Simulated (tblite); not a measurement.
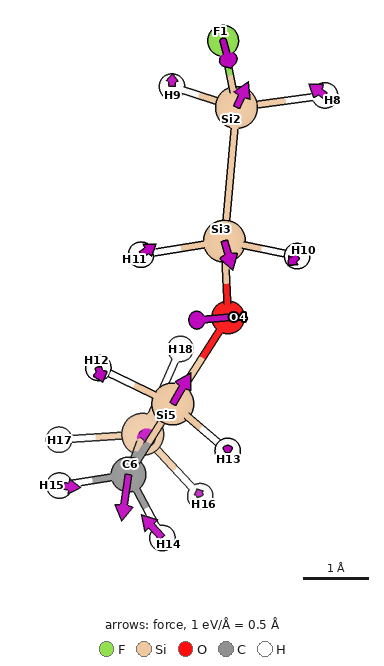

Starting geometry of CH₁₁FOSi₄ with the computed forces as purple arrows. Style: ball-and-stick. Shown from a free direction.

Level of theory: GFN2-xTB geometry optimisation, gas phase (tblite 0.8.0). 

### What follows when this structure is relaxed?

It isn't relaxed: the largest force vector, on the O atom, is 2.68 eV/Å. The final displacements have little in common with the starting forces (cosine between the two patterns 0.22). The atom that moves furthest after the best rigid fit is an H atom (1.70 Å). By element the largest moves are H 1.70 Å, F 1.33 Å, O 1.22 Å, Si 0.88 Å, C 0.49 Å. Among the contacts that change: Si–Si 2.731 → 3.208 Å, O–Si 1.716 → 1.622 Å, Si–Si 2.232 → 2.293 Å, F–Si 1.676 → 1.621 Å. Among the angles between lasting bonds that change: Si–O–Si 105.8° → 163.7°, Si–Si–H 108.9° → 118.7°, Si–Si–H 107.6° → 116.1°. Among other motions, groups turn about C–Si by about 65°, C–Si by about 55°, O–Si by about 35°. Over 157 geometry steps the energy falls by 117.6 kJ/mol.

Timing: the GFN2-xTB geometry optimisation behind this (18 atoms in its input) needed 2.8 s of wall time on one thread of Arm Neoverse N1, with a peak memory of 0.18 GiB. The host was shared, so the time is rough.
